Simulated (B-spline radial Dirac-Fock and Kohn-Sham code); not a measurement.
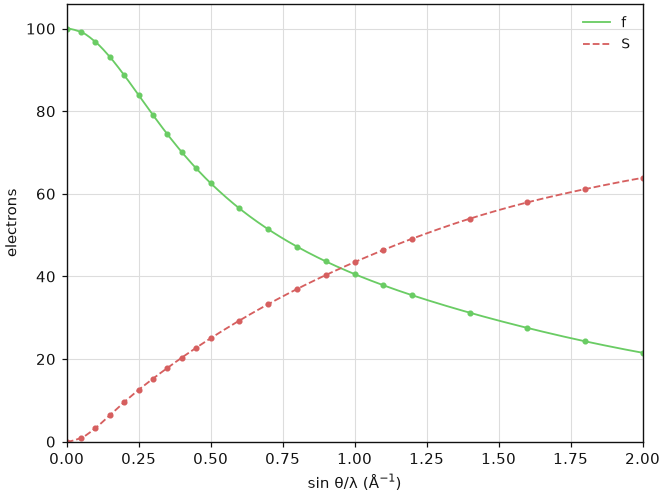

**Figure.** The X-ray form factor f and the incoherent scattering function S against sin θ/λ. It refers to lawrencium in charge state +3 (Lr³⁺). Level of theory: the spherical Dirac–Fock density (average of configuration), S by Waller and Hartree; calculated with a radial B-spline solver.

Summarise the result.

f starts at 100, the number of electrons, falls to half near sin θ/λ = 0.73 Å⁻¹, and is 62.6 at sin θ/λ = 0.50 Å⁻¹ and 40.6 at sin θ/λ = 1.00 Å⁻¹. S rises from 0 to 25.0 at sin θ/λ = 0.50 Å⁻¹ and tends to 100. The initial fall is set by Σ⟨r²⟩ = 46.1 bohr².
